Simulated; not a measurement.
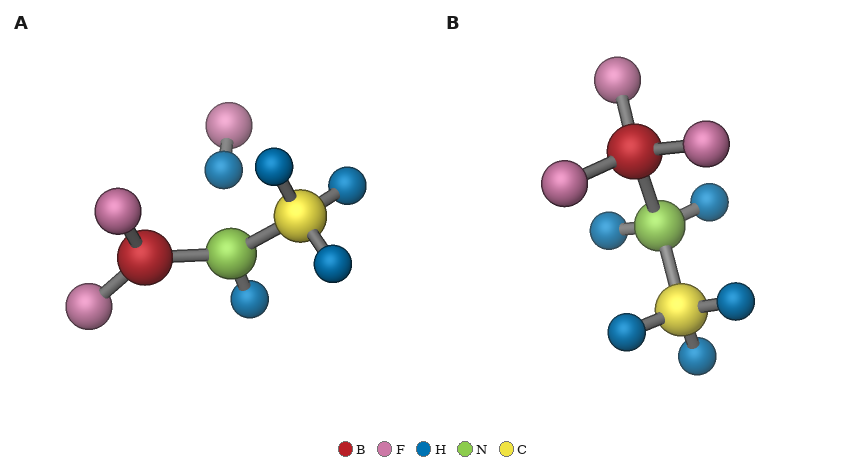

2 stationary structures of one formula. Geometries: PBE0-D4/def2-TZVP. Electronic energies: CCSD(T)/CBS (MP2 limit from def2-TZVPP and def2-QZVPP plus CCSD(T) − MP2), without zero-point energy. Each is one conformer, not always the lowest.

**Which is lowest in energy, and by how much?**

B is lowest (a minimum); A lies 111.0 kJ/mol above it (a minimum).
